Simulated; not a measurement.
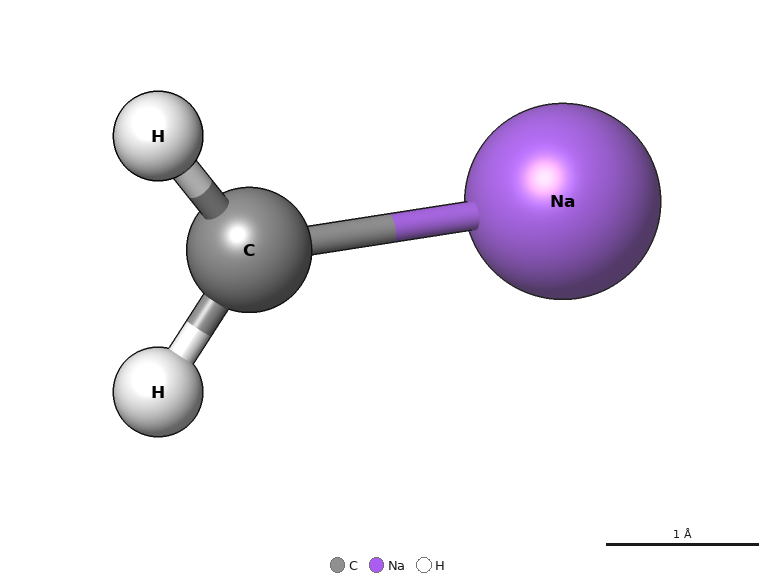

Simulated data, not a measurement (program: the program).

Rendered structure (ball-and-stick style).

The species is neutral and a spin doublet.

Describe the molecule.

The molecule is CH2Na. This geometry has C2v symmetry. It is an open-shell species. All atoms lie on one plane. Coordination: 1 C trigonal planar.

Run time: the run behind this (4 atoms in its input) needed 61 s of wall time on 2 threads of Arm Neoverse N1. The host was shared, and the program was a development build.
